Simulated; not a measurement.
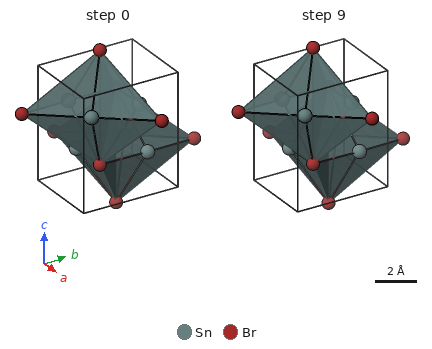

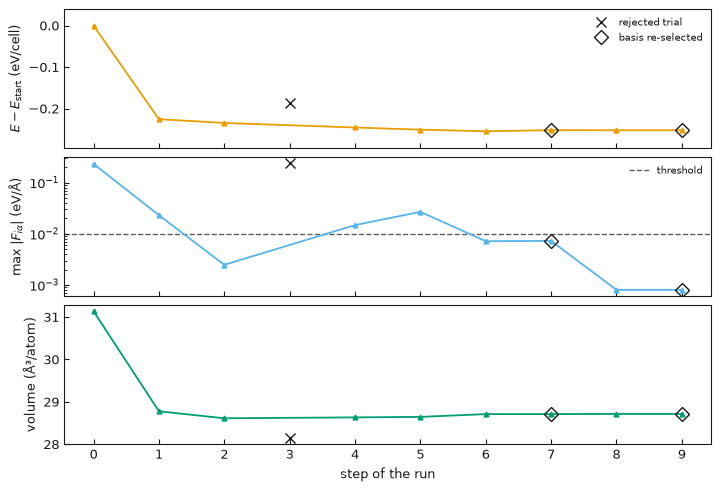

First and last geometry of a relaxation of a crystal of Sn₃Br (a generated structure, set up in P6_3/mmc), with the history of the run. Style: polyhedral. Shown: the cell of the calculation, slightly off an axis.

These are results of DFT PBE, scalar-relativistic, plane waves, PAW, not measurements. Set-up: plane-wave cutoff 420 eV; k-point mesh 6 × 6 × 6; occupations gaussian; smearing width 0.1 eV; no spin polarisation; cell and atoms relaxed; force threshold 0.01 eV/Å; at most 80 steps.

Q: Read the history and describe the run.

A: It converged. Over 6 accepted moves (9 points after the start) the energy falls by 0.252 eV per cell of the calculation. Largest force component: 0.23 eV/Å at the start, 0.0008 eV/Å at the end. Pressure: −2.74 GPa at the start and 0.00 GPa at the end. The line search rejected the trial step at point 3 of the run, counted from 0. At 2 points the geometry stayed and the basis and grid were re-selected for the new cell (energy shift of 2.5 meV per cell of the calculation at most each time). The largest moves relative to the cell, 0.050 Å, are those of Sn atoms. Br stays in place. The drawn cell changes as follows: a = b 7.028 → 6.708 Å (−4.6 %), c 5.824 → 5.896 Å (+1.2 %); the volume changes by −7.8 %. Some distances before and after: Br–Sn 3.514 → 3.355 Å, Br–Sn 3.571 → 3.575 Å. The space group stays P6_3/mmc (No. 194). Cost: 2.5 min on 1 thread of Intel(R) Xeon(R) 6975P-C (Granite Rapids), with other jobs on the host, peak memory 0.67 GiB.

| step | E − E(0), meV/atom | largest force component, eV/Å | pressure, GPa | volume, Å³/atom | note |
| --- | --- | --- | --- | --- | --- |
| 0 | 0.00 | 0.2316 | -2.74 | 31.136 |  |
| 1 | -28.17 | 0.0230 | -0.13 | 28.778 |  |
| 2 | -29.31 | 0.0025 | 0.08 | 28.613 |  |
| 3 | -23.37 | 0.2391 | 1.22 | 28.148 | rejected |
| 4 | -30.67 | 0.0148 | 0.02 | 28.634 |  |
| 5 | -31.33 | 0.0268 | 0.16 | 28.646 |  |
| 6 | -31.79 | 0.0072 | -0.01 | 28.712 |  |
| 7 | -31.48 | 0.0072 | -0.01 | 28.712 | same geometry, new basis |
| 8 | -31.50 | 0.0008 | 0.00 | 28.715 |  |
| 9 | -31.50 | 0.0008 | 0.00 | 28.715 | same geometry, new basis |
